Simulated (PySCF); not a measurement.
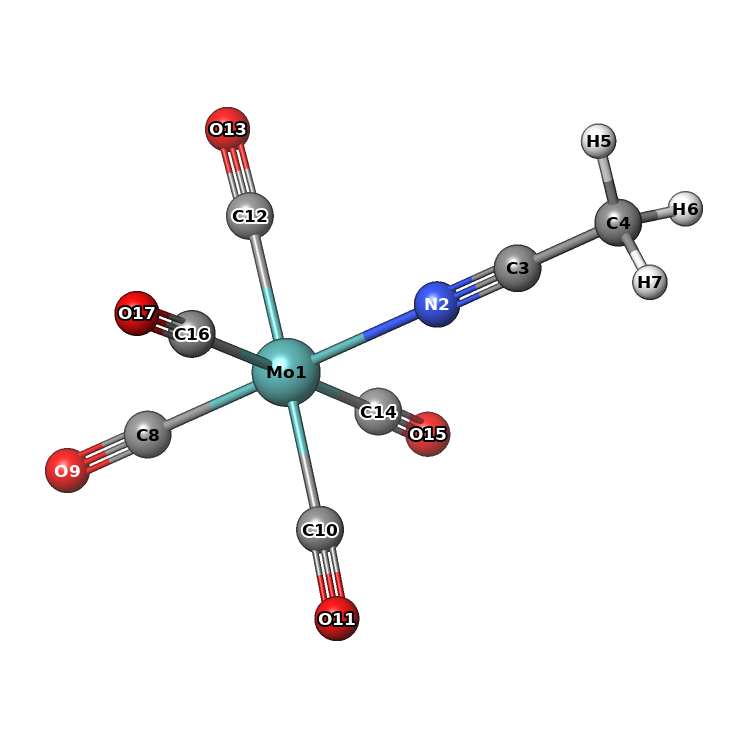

Atoms carry their numbers in the input. Charge 0, singlet. Computed geometry: PBE0-D3(BJ)/def2-SVP optimisation. No frequency run is at hand to confirm it as a minimum.

Give these bond angles: Mo1–N2–C3, Mo1–C8–O9, Mo1–C10–O11, Mo1–C12–O13, N2–Mo1–C8, N2–Mo1–C10, C3–C4–H5, C3–C4–H6, C8–Mo1–C10, C8–Mo1–C12, C10–Mo1–C12, C12–Mo1–C16.

```csv
angle,degrees
Mo1–N2–C3,179.9
Mo1–C8–O9,179.9
Mo1–C10–O11,178.5
Mo1–C12–O13,178.6
N2–Mo1–C8,179.9
N2–Mo1–C10,90.4
C3–C4–H5,110.1
C3–C4–H6,110.1
C8–Mo1–C10,89.6
C8–Mo1–C12,89.5
C10–Mo1–C12,179.1
C12–Mo1–C16,90.0
```

Run time: the PBE0-D3(BJ)/def2-SVP geometry optimisation behind this (17 atoms in its input) took 2.8 min of wall time on 2 threads of AMD EPYC 9R45, with a peak memory of 1.4 GiB. The host was shared with other jobs.
